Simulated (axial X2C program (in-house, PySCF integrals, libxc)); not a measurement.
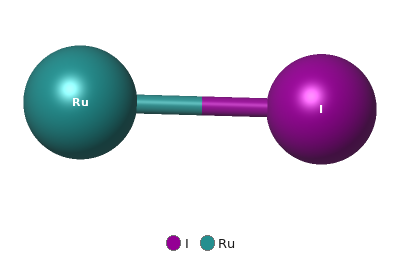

Figure 1. The molecule at the reference distance of 2.542 Å.

Run report: IRu, relativistic diatomic calculation

IRu, single determinant with M_S = 3/2 and |Λ| = 2. Computed at this level: PBE0, spin-free X2C-1e, I dyall-cv3z, Ru dyall-cv3z (cores contracted) (axial X2C program (in-house, PySCF integrals, libxc)).

Input file:
```
{"zs": [53, 44], "q": 0, "bas": ["dyall-cv3z", "dyall-cv3z"], "levels": ["PBE0", "HF", "PBEsol"], "cc": true, "r0": 2.58, "thr": -2.0, "nmax": 90, "npts": 10, "nst": 2, "ntry": 6}
```

The line is the task of a batch: nuclear charges, charge, bases, the levels to run, a first guess of the distance and further settings. This report covers PBE0 without spin-orbit coupling. The log is that of the reference distance 2.542 Å.

Hardware: 1 thread of Arm Neoverse V1, 24 GiB of memory available, shared host.

The run was one of a batch that the task file lists, launched with:
```bash
python <driver script> task.json out
```

The program's output:
```
spin-free X2C-1e  PBE0
basis functions 274  fitting functions 1300  grid points 5804
iter        total energy     max residual
   1     -11643.604861712     1.17e+01
   2     -11645.277577247     1.31e+00
   3     -11645.428275567     4.43e-01
   4     -11645.440108447     4.00e-01
   5     -11645.472959497     1.15e-01
   6     -11645.476029187     3.24e-02
   7     -11645.477782324     3.19e-02
   8     -11645.477977183     1.34e-02
   9     -11645.478003111     9.46e-04
  10     -11645.478003926     4.59e-04
  11     -11645.478004145     1.45e-04
  12     -11645.478004188     1.18e-04
  13     -11645.478004211     9.28e-05
  14     -11645.478004218     4.48e-05
  15     -11645.478004221     3.99e-05
  16     -11645.478004223     1.91e-05
converged
one-electron -16972.23090332  Coulomb 5158.77288671  exact exchange -78.20335568  xc functional -239.27739348  nuclear repulsion 485.46076155
```

The points of the curve:

```csv
R (Å),E (hartree),"dipole (D; origin at the first atom, positive when the second is positive)",highest filled (eV),lowest empty (eV)
2.389,−11645.473951,3.68,−5.80,−2.74
2.466,−11645.477294,4.01,−5.86,−2.86
2.542,−11645.478004,4.34,−5.92,−2.98
2.631,−11645.476454,4.72,−6.01,−3.11
2.720,−11645.473123,5.09,−6.10,−3.24
```

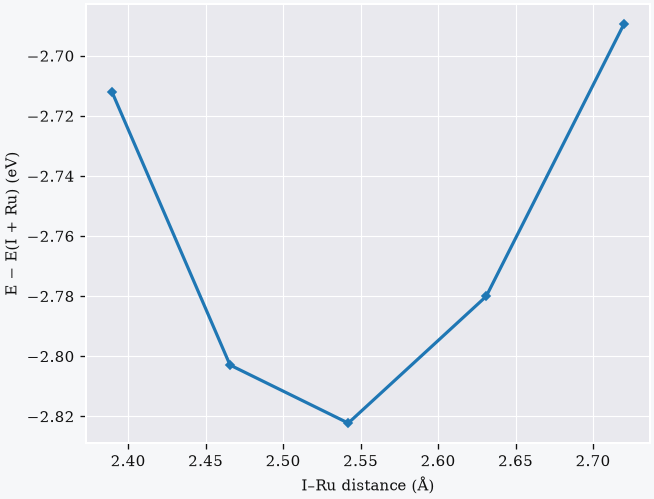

Figure 2. Energy at 5 bond lengths, for one set of occupations held fixed; the line joins the points. A polynomial of degree 3 through 5 points gives rₑ = 2.528 Å, ωₑ = 213.3 cm⁻¹ and Bₑ = 0.04665 cm⁻¹. The minimum lies 2.82 eV below I + Ru, each computed as one determinant at the same level.

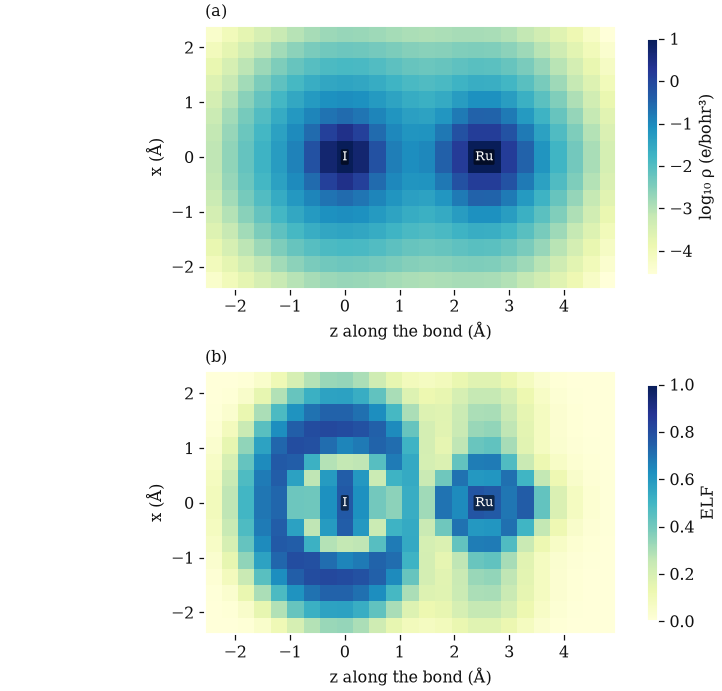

Figure 3. (a) electron density on a logarithmic scale; (b) electron localisation function, in a plane that holds the axis, at 2.54 Å, on points 0.3 Å apart (one half computed, the other mirrored); the structure near the nuclei is finer than these points.

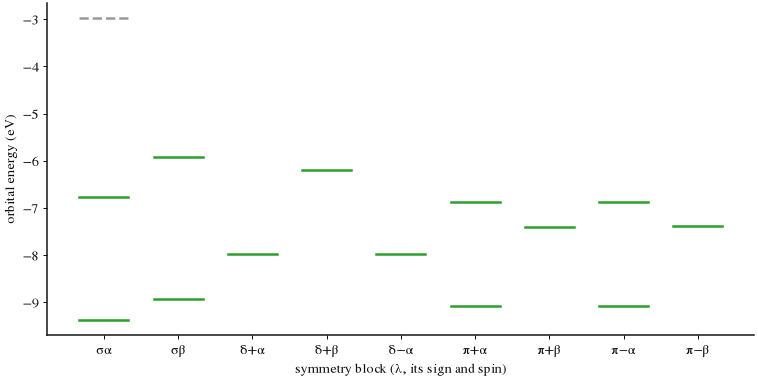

Figure 4. Orbital energies near the frontier at 2.54 Å, filled (solid) and empty (dashed); a label such as π−α means λ = −1 and α spin. The highest filled orbital (σβ; 60 % Ru d, 20 % Ru s) lies at −5.92 eV, the lowest empty one (σα; 52 % Ru s, 32 % Ru p) at −2.98 eV.

Key numbers:

```
                    quantity                 value
                     outcome             converged
              bond length rₑ               2.528 Å
                          ωₑ            213.3 cm⁻¹
       energy at the minimum  −11645.47804 hartree
   depth below the fragments               2.82 eV
largest ⟨S²⟩ along the curve                  3.76
                   wall time                  15 s
                 peak memory               1.1 GiB
```

Remarks:

Caveats: 5 of the 10 points asked for were kept.
